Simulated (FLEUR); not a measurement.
## 1 ML Ni on Ir(001), 3 substrate layers: from one collinear state to anisotropy

One state of 1 ML Ni on Ir(001), 3 substrate layers is converged without symmetry. Force theorems then give its anisotropy.

Program: FLEUR MaX-R8.1. Level of theory: PBE; all-electron FLAPW film, Dirac cores, scalar-relativistic bands. Results are calculated unless marked as measured.

### Step 1. The starting structure

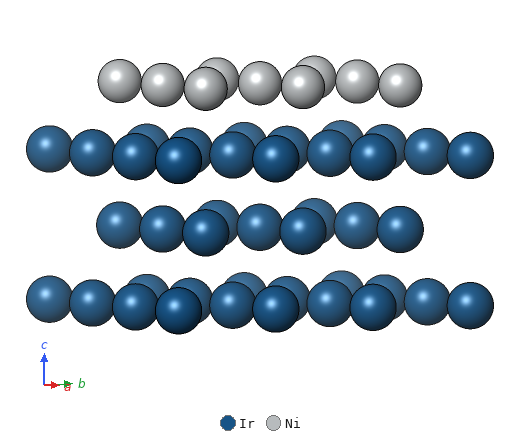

The starting structure, seen from the side, with the c axis up (iridium blue, nickel light grey). 3×3×1 cells are drawn. Some periodic images of atoms are drawn too.

The cell holds 4 atoms: 3 Ir and 1 Ni. Cell: a = 2.709 Å, b = 2.709 Å, c = 19.726 Å, α = 90.0°, β = 90.0°, γ = 90.0°. Vacuum lies along c.

Structure file:

```
Ir Ni
1.0
     2.70907    0.00000    0.00000
     0.00000    2.70907    0.00000
     0.00000    0.00000   19.72619
Ir Ni
3 1
Direct
  0.00000 0.00000 0.35486
  0.50000 0.50000 0.45197
  0.00000 0.00000 0.54908
  0.50000 0.50000 0.63816
```

It is built of layers of Ir (space group 225) and Ni (space group 225).

### Step 2. Self-consistent state

The force theorems are single passes in this state's potential, so it has to be converged first.

No symmetry is used, so that later steps may turn the spins freely; k and −k are joined. FLEUR takes the sheet as a true film: the images along c are dropped, heights are typed in bohr, and the vacuum on both sides is semi-infinite. inpgen writes inp.xml from crystal.txt; cutoffs, mixing, functional, smearing and local orbitals are then set in the file. The k list scf (kpts.xml, not shown) is a Γ-centred 10×10×1 mesh; where the ranks do not divide the number of points, some are split in two of half the weight.

Input file inp.xml:

```
<?xml version="1.0" encoding="UTF-8" standalone="no"?>
<fleurInput fleurInputVersion="0.39">
   <comment>
      NiIr3
   </comment>
   <calculationSetup>
      <cutoffs Kmax="3.6" Gmax="10.8" GmaxXC="10.8" numbands="0"/>
      <scfLoop itmax="140" minDistance="0.00002" maxIterBroyd="15" imix="Anderson" alpha="0.03" precondParam="0.0" spinf="2.0" sdNocoIR="T"/>
      <coreElectrons ctail="F" frcor="F" kcrel="0" coretail_lmax="0"/>
      <xcFunctional name="pbe" relativisticCorrections="F"/>
      <magnetism jspins="2" l_noco="F" l_ss="F">
         <qss>0.0 0.0 0.0</qss>
         <mtNocoParams l_mperp="F" l_mtNocoPot="F" l_relaxSQA="F" mag_mixing_scheme="0" mix_RelaxWeightOffD="1.0" l_constrained="F" mix_constr="1.0"/>
         <sourceFreeMag l_sourceFree="F" l_scaleMag="F" mag_scale="1.0"/>
      </magnetism>
      <soc l_soc="F" theta="0.0" phi="0.0" spav="F"/>
      <expertModes spex="0" secvar="F"/>
      <geometryOptimization l_f="F" forcealpha="1.0" forcemix="BFGS" epsdisp="0.00001" epsforce="0.00001"/>
      <ldaU l_linMix="F" mixParam="0.05" spinf="1.0"/>
   </calculationSetup>
   <cell>
      <bzIntegration valenceElectrons="63.0" mode="hist" fermiSmearingEnergy="0.00183747">
         <kPointListSelection listName="scf"/>
         <xi:include xmlns:xi="http://www.w3.org/2001/XInclude" href="kpts.xml"> </xi:include>
      </bzIntegration>
      <xi:include xmlns:xi="http://www.w3.org/2001/XInclude" href="sym.xml"> </xi:include>
      <filmLattice scale="1.0" dVac="16.02" dTilda="18.52">
         <bravaisMatrixFilm>
            <row-1>    5.1193965729178723     0.0000000000000000</row-1>
            <row-2>    0.0000000000000000     5.1193965729178723</row-2>
         </bravaisMatrixFilm>
         <vacuumEnergyParameters vacuum="1" spinUp="-.25" spinDown="-.25"/>
         <vacuumEnergyParameters vacuum="2" spinUp="-.25" spinDown="-.25"/>
      </filmLattice>
   </cell>
   <atomSpecies>
      <species name="Iridium (Ir)" element="Ir" atomicNumber="77">
         <mtSphere radius="2.33" gridPoints="771" logIncrement="0.017"/>
         <atomicCutoffs lmax="8" lnonsphr="6"/>
         <electronConfig flipSpins="F">
            <coreConfig>(1s1/2) (2s1/2) (2p1/2) (2p3/2) (3s1/2) (3p1/2) (3p3/2) (4s1/2) (3d3/2) (3d5/2) (4p1/2) (4p3/2) (5s1/2) (4d3/2) (4d5/2) (4f5/2) (4f7/2)</coreConfig>
            <valenceConfig>(5p1/2) (5p3/2) (6s1/2) (5d3/2) (5d5/2)</valenceConfig>
            <stateOccupation state="(5d3/2)" spinUp="1.400000" spinDown="1.400000"/>
            <stateOccupation state="(5d5/2)" spinUp="2.100000" spinDown="2.100000"/>
         </electronConfig>
         <energyParameters s="6" p="6" d="5" f="5"/>
         <lo type="SCLO" l="1" n="5" eDeriv="0"/>
      </species>
      <species name="Nickel (Ni1.001" element="Ni" atomicNumber="28">
         <mtSphere radius="2.33" gridPoints="771" logIncrement="0.016"/>
         <atomicCutoffs lmax="8" lnonsphr="6"/>
         <electronConfig flipSpins="F">
            <coreConfig>(1s1/2) (2s1/2) (2p1/2) (2p3/2)</coreConfig>
            <valenceConfig>(3s1/2) (3p1/2) (3p3/2) (4s1/2) (3d3/2) (3d5/2)</valenceConfig>
            <stateOccupation state="(3d3/2)" spinUp="1.6" spinDown="1.6"/>
            <stateOccupation state="(3d5/2)" spinUp="2.9005" spinDown="1.8995"/>
         </electronConfig>
         <energyParameters s="4" p="4" d="3" f="4"/>
         <lo type="SCLO" l="0" n="3" eDeriv="0"/>
         <lo type="SCLO" l="1" n="3" eDeriv="0"/>
      </species>
   </atomSpecies>
   <atomGroups>
      <atomGroup species="Iridium (Ir)">
         <filmPos label="                   1">.0000000000 .0000000000 -5.2803566465</filmPos>
         <force calculate="T" relaxXYZ="TTT"/>
         <nocoParams  alpha="0.0" beta="0.0"/>
      </atomGroup>
      <atomGroup species="Iridium (Ir)">
         <filmPos label="                   2">1.000/2.000 1.000/2.000 -1.6603777974</filmPos>
         <force calculate="T" relaxXYZ="TTT"/>
         <nocoParams  alpha="0.0" beta="0.0"/>
      </atomGroup>
      <atomGroup species="Iridium (Ir)">
         <filmPos label="                   3">.0000000000 .0000000000 1.9595637746</filmPos>
         <force calculate="T" relaxXYZ="TTT"/>
         <nocoParams  alpha="0.0" beta="0.0"/>
      </atomGroup>
      <atomGroup species="Nickel (Ni1.001">
         <filmPos label="                   4">1.000/2.000 1.000/2.000 5.2803566465</filmPos>
         <force calculate="T" relaxXYZ="TTT"/>
         <nocoParams  alpha="0.0" beta="0.0"/>
      </atomGroup>
   </atomGroups>
   <output dos="F" band="F" slice="F">
      <bandDOS minEnergy="-.5*Htr" maxEnergy="0.5*Htr" sigma="0.015" storeEVData="T"/>
      <plotting iplot="0" polar="F">
         <plot TwoD="T" vec1="  1.0  0.0  0.0" vec2="  0.0  1.0  0.0" vec3="  0.0  0.0  1.0" zero="  0.0  0.0 -0.5" file="plot"/>
      </plotting>
      <moessbauerParams electricFieldGradient="F" isomerShift="F" coreHyperfine="F" valenceHyperfine="F"/>
   </output>
</fleurInput>
```

Input file crystal.txt:

```
NiIr3
&input film=T cartesian=F /
2.70906800000  0.00000000000  0.00000000000
0.00000000000  2.70906800000  0.00000000000
0.00000000000  0.00000000000  1.00000000000
1.8897261246
1.0 1.0 1.0

4
77 0.00000000000  0.00000000000  -5.28035664653
77 0.50000000000  0.50000000000  -1.66037779742
77 0.00000000000  0.00000000000  1.95956377459
28 0.50000000000  0.50000000000  5.28035664653 : 1.001

&kpt div1=10 div2=10 div3=1 gamma=T /
```

Command:

```sh
OMP_NUM_THREADS=1 inpgen -f crystal.txt -nosym -noco > inpgen.log  # inp.xml is then edited as shown
OMP_NUM_THREADS=1 mpirun -n 4 fleur_MPI > fleur.log
```

The program printed:

```text
Welcome to FLEUR        (www.flapw.de)
      MaX-Release 8.1          (www.max-centre.eu)

 ========== k-point set info ==========
 Selected k-point list: scf
 k-point list type: mesh
 0 x 0 x 0
 Number of k points: 52

 ------------Calculation Setup---------------------------
 Number of MPI-tasks      :            4
 Number of PE/node        :            4
 Number of OMP-threads    :            1
 k-points in parallel     :            4
 pe's per k-point         :            1
 No of k-point loops      :           13
 Eigenvalue solver        :       lapack
 Number of basis functions:          422
 Approximate size of matrices (H+S) per k-point:         0.005 GB
 --------------------------------------------------------
 Iteration:     1   Distance:      13.45638970 me/bohr^3
 Iteration:     2   Distance:      18.40820043 me/bohr^3
 Iteration:     3   Distance:      19.29429443 me/bohr^3
 Iteration:     4   Distance:      24.40217549 me/bohr^3
 Iteration:     5   Distance:      13.38425204 me/bohr^3
 Iteration:     6   Distance:       8.87075279 me/bohr^3
 Iteration:     7   Distance:       7.85542473 me/bohr^3
 Iteration:     8   Distance:       7.52065851 me/bohr^3
 Iteration:     9   Distance:       6.43748241 me/bohr^3
 Iteration:    10   Distance:       4.23872505 me/bohr^3
[... 64 iterations left out ...]
 Iteration:    75   Distance:       0.00016805 me/bohr^3
 Iteration:    76   Distance:       0.00010879 me/bohr^3
 Iteration:    77   Distance:       0.00011290 me/bohr^3
 Iteration:    78   Distance:       0.00009029 me/bohr^3
 Iteration:    79   Distance:       0.00008096 me/bohr^3
 Iteration:    80   Distance:       0.00006850 me/bohr^3
 Iteration:    81   Distance:       0.00005265 me/bohr^3
 Iteration:    82   Distance:       0.00002504 me/bohr^3
 Iteration:    83   Distance:       0.00002522 me/bohr^3
 Iteration:    84   Distance:       0.00000872 me/bohr^3

 ********************************************************************
 Run finished successfully
 Stop message:
   all done
 ********************************************************************

--- out.xml (last complete iteration) ---
<iteration numberForCurrentRun="   84" overallNumber="   84">
         [... left out ...]
         <bandgap value="0.0008271443" units="eV"/>
         <sumValenceSingleParticleEnergies value="-69.0428464554" units="Htr"/>
         <FermiEnergy value="-0.1712178299" units="Htr"/>
         <valenceDensity>
            <mtCharges spin="1">
               <mtCharge atomType="1" total="6.3889356" s="0.1935798" p="3.0859693" d="3.0882297" f="0.0168214"/>
               <mtCharge atomType="2" total="6.4200277" s="0.1980287" p="3.1396761" d="3.0455052" f="0.0300758"/>
               <mtCharge atomType="3" total="6.4381396" s="0.2016240" p="3.1312752" d="3.0752109" f="0.0243009"/>
               <mtCharge atomType="4" total="8.7059374" s="1.1999219" p="3.1435654" d="4.3487978" f="0.0102163"/>
            </mtCharges>
            <mtCharges spin="2">
               <mtCharge atomType="1" total="6.3450600" s="0.1942763" p="3.0857698" d="3.0439704" f="0.0167499"/>
               <mtCharge atomType="2" total="6.4042696" s="0.1987407" p="3.1403013" d="3.0288688" f="0.0296770"/>
               <mtCharge atomType="3" total="6.3642728" s="0.2020587" p="3.1325764" d="2.9992838" f="0.0246291"/>
               <mtCharge atomType="4" total="8.3088115" s="1.1988912" p="3.1428775" d="3.9533954" f="0.0102379"/>
            </mtCharges>
            <spinDependentCharge spin="1" total="31.7614696" interstitial="3.6899907" mtSpheres="27.9530402" vacuum1="0.0425939" vacuum2="0.0758448"/>
            <spinDependentCharge spin="2" total="31.2385307" interstitial="3.6962452" mtSpheres="27.4224139" vacuum1="0.0422873" vacuum2="0.0775843"/>
            <totalCharge value="63.0000003537"/>
         </valenceDensity>
         [... left out ...]
         <allElectronCharges>
            <spinDependentCharge spin="1" total="129.7614696" interstitial="3.6961261" mtSpheres="125.9469048" vacuum1="0.0425939" vacuum2="0.0758448"/>
            <spinDependentCharge spin="2" total="129.2385308" interstitial="3.7023782" mtSpheres="125.4162809" vacuum1="0.0422873" vacuum2="0.0775843"/>
            <totalCharge value="259.0000003964"/>
         </allElectronCharges>
         <magneticMomentsInMTSpheres units="muBohr">
            <globalMagMoment atomType="1" vec="0.00000   0.00000   0.04387"/>
            <localMagMoment atomType="1" vec="0.00000   0.00000   0.04387"/>
            <globalMagMoment atomType="2" vec="0.00000   0.00000   0.01576"/>
            <localMagMoment atomType="2" vec="0.00000   0.00000   0.01576"/>
            <globalMagMoment atomType="3" vec="0.00000   0.00000   0.07387"/>
            <localMagMoment atomType="3" vec="0.00000   0.00000   0.07387"/>
            <globalMagMoment atomType="4" vec="0.00000   0.00000   0.39713"/>
            <localMagMoment atomType="4" vec="0.00000   0.00000   0.39713"/>
         </magneticMomentsInMTSpheres>
         <moessbauerParams unitsHFF="kG" unitsIS="e/bohr^3" unitsEFG="Htr/bohr^2">
         </moessbauerParams>
         <totalEnergy value="   -55095.1673842634" units="Htr">
            <sumOfEigenvalues value="   -33898.6145225889">
               <coreElectrons value="-33829.5716761335"/>
               <valenceElectrons value="-69.0428464554"/>
            </sumOfEigenvalues>
            <densityCoulombPotentialIntegral value="-95055.7996286910"/>
            <densityEffectivePotentialIntegral value="-96509.1809679876"/>
            <chargeDenXCDenIntegral value="-1111.0911173165"/>
            <FockExchangeEnergyValence value="0.0000000000"/>
            <FockExchangeEnergyCore value="0.0000000000"/>
            <atomTypeDependentContributions atomType="1">
               <electronNucleiInteractionDifferentMTs value="22385.7879591025"/>
               <MadelungTerm value="-27.7602198903"/>
            </atomTypeDependentContributions>
            <atomTypeDependentContributions atomType="2">
               <electronNucleiInteractionDifferentMTs value="22387.2555959341"/>
               <MadelungTerm value="-25.1033535585"/>
            </atomTypeDependentContributions>
            <atomTypeDependentContributions atomType="3">
               <electronNucleiInteractionDifferentMTs value="22386.8263201020"/>
               <MadelungTerm value="-25.8305839702"/>
            </atomTypeDependentContributions>
            <atomTypeDependentContributions atomType="4">
               <electronNucleiInteractionDifferentMTs value="1824.4072762039"/>
               <MadelungTerm value="-3.7715892385"/>
            </atomTypeDependentContributions>
            <tkbTimesEntropy value="0.0019938282"/>
            <freeEnergy value="-55095.1693780916"/>
            <extrapolationTo0K value="-55095.1683811775"/>
         </totalEnergy>
         <densityConvergence units="me/bohr^3">
            <chargeDensity spin="1" distance="0.0000031650"/>
            <chargeDensity spin="2" distance="0.0000063432"/>
            <overallChargeDensity distance="0.0000049476"/>
            <spinDensity distance="0.0000087194"/>
         </densityConvergence>
      </iteration>
```

Wall time 7.2 min (4 MPI ranks of Arm Neoverse V1, shared host); peak memory 0.93 GiB.

Spin moment in the muffin-tin sphere by atom:

```tsv
atom	spin moment in the muffin-tin sphere (μB)
Ir1	0.044
Ir2	0.016
Ir3	0.074
Ni4	0.397
```

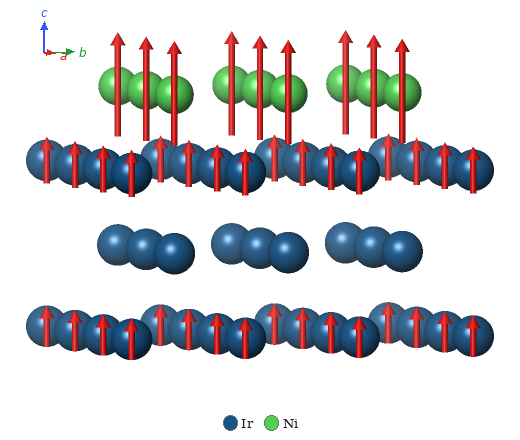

Spin moment in the muffin-tin sphere as arrows, the longest 0.397 μB. Up and down stand for the sign. Arrows give size and sign along the axis of quantisation, drawn up and down the page. Each arrow also spans its atom, so small moments look longer than they are. 3×3×1 cells are drawn. Some periodic images of atoms are drawn too.

Numbers from this step:

| Property | Result |
| --- | --- |
| free energy | -1499215.9342 eV |
| program's band gap on this mesh (in a metal only a level spacing) | 8.27e-4 eV |
| magnetization | 0.5229 μB |
| final state | ferromagnetic |

After 84 cycles the largest moment stands at 0.397 μB.

### Step 3. Anisotropy by the force theorem, rung 1

Anisotropy is a small difference, so it is taken from sums over occupied states at a frozen potential, where most errors cancel.

One pass with spin–orbit coupling for each direction, from the saved density. The k list mae (kpts.xml, not shown) is a Γ-centred 18×18×1 mesh.

inp.xml, as its differences from that of step 2:

```diff
@@ -6,4 +6,4 @@
    <calculationSetup>
-      <cutoffs Kmax="3.6" Gmax="10.8" GmaxXC="10.8" numbands="0"/>
-      <scfLoop itmax="140" minDistance="0.00002" maxIterBroyd="15" imix="Anderson" alpha="0.03" precondParam="0.0" spinf="2.0" sdNocoIR="T"/>
+      <cutoffs Kmax="3.6" Gmax="10.8" GmaxXC="10.8" numbands="143"/>
+      <scfLoop itmax="1" minDistance="0.00002" maxIterBroyd="15" imix="Anderson" alpha="0.03" precondParam="0.0" spinf="2.0" sdNocoIR="T"/>
       <coreElectrons ctail="F" frcor="F" kcrel="0" coretail_lmax="0"/>
@@ -15,3 +15,3 @@
       </magnetism>
-      <soc l_soc="F" theta="0.0" phi="0.0" spav="F"/>
+      <soc l_soc="T" theta="0.0" phi="0.0" spav="F"/>
       <expertModes spex="0" secvar="F"/>
@@ -22,3 +22,3 @@
       <bzIntegration valenceElectrons="63.0" mode="hist" fermiSmearingEnergy="0.00183747">
-         <kPointListSelection listName="scf"/>
+         <kPointListSelection listName="mae"/>
          <xi:include xmlns:xi="http://www.w3.org/2001/XInclude" href="kpts.xml"> </xi:include>
@@ -91,2 +91,5 @@
    </output>
+   <forceTheorem>
+      <MAE theta="0.0 1.5707963 1.5707963 0.7853982" phi="0.0 0.0 1.5707963 0.0"/>
+   </forceTheorem>
 </fleurInput>
```

Command:

```sh
OMP_NUM_THREADS=1 mpirun -n 4 fleur_MPI -warn_only > fleur.log
```

The program printed:

```text
[banner, memory and clock lines left out]
Welcome to FLEUR        (www.flapw.de)
      MaX-Release 8.1          (www.max-centre.eu)

 ========== k-point set info ==========
 Selected k-point list: mae
 k-point list type: mesh
 0 x 0 x 0
 Number of k points: 324

 [... set-up left out ...]
 ********************************************************************
 Run finished successfully
 Stop message:
   Forcetheorem MAE
 ********************************************************************

--- out.xml (force theorem) ---
<Forcetheorem_MAE Angles="4" units="Htr">
            <Angle theta="0.0000000" phi="0.0000000" ev-sum="-69.170986782"/>
            <Angle theta="1.5707963" phi="0.0000000" ev-sum="-69.170975118"/>
            <Angle theta="1.5707963" phi="1.5707963" ev-sum="-69.170975118"/>
            <Angle theta="0.7853982" phi="0.0000000" ev-sum="-69.170980935"/>
         </Forcetheorem_MAE>
```

Elapsed: 3.3 min, on 4 MPI ranks; peak memory 1.6 GiB.

Anisotropy energies, by row:

```tsv
axis	x	y	z	band energy less the first axis' (meV a cell)
z	0	0	1	0
x	1	0	0	0.3174
y	0	1	0	0.3174
45 degrees from z toward x	0.7071	0	0.7071	0.1591
```

Shape anisotropy is not in these numbers.

### Step 4. Energy against the direction of the moments, rung 2

A second rung shows how far the first can be trusted.

The k list mae (kpts.xml, not shown) is a Γ-centred 31×31×1 mesh.

inp.xml is that of step 3.

The program printed:

```text
[banner, memory and clock lines left out]
Welcome to FLEUR        (www.flapw.de)
      MaX-Release 8.1          (www.max-centre.eu)

 ========== k-point set info ==========
 Selected k-point list: mae
 k-point list type: mesh
 0 x 0 x 0
 Number of k points: 964

 [... set-up left out ...]
 ********************************************************************
 Run finished successfully
 Stop message:
   Forcetheorem MAE
 ********************************************************************

--- out.xml (force theorem) ---
<Forcetheorem_MAE Angles="4" units="Htr">
            <Angle theta="0.0000000" phi="0.0000000" ev-sum="-69.170927085"/>
            <Angle theta="1.5707963" phi="0.0000000" ev-sum="-69.170914008"/>
            <Angle theta="1.5707963" phi="1.5707963" ev-sum="-69.170914008"/>
            <Angle theta="0.7853982" phi="0.0000000" ev-sum="-69.170920600"/>
         </Forcetheorem_MAE>
```

Wall time 9.5 min (4 MPI ranks); peak memory 4 GiB.

Anisotropy energies, by row:

```tsv
axis	x	y	z	band energy less the first axis' (meV a cell)
z	0	0	1	0
x	1	0	0	0.3558
y	0	1	0	0.3558
45 degrees from z toward x	0.7071	0	0.7071	0.1765
```

(Continued in part 2 of 2.)

[Logs and program files are shortened in this print: banners, set-up blocks, solver, clock and traceback lines can be left out without a mark of their own.]

[Logs are printed without paths, hosts, clocks, repeated set-up lines and the standing remarks that a program may print on its own settings, such as how far it seeks lower states.]

[Hosts, paths, dates, database ids (printed as entryN), source tags and the programs' standing remarks are cut or masked in the printed files.]

[Where a cell is said to come from a database of computed structures, the database is the Materials Project.]
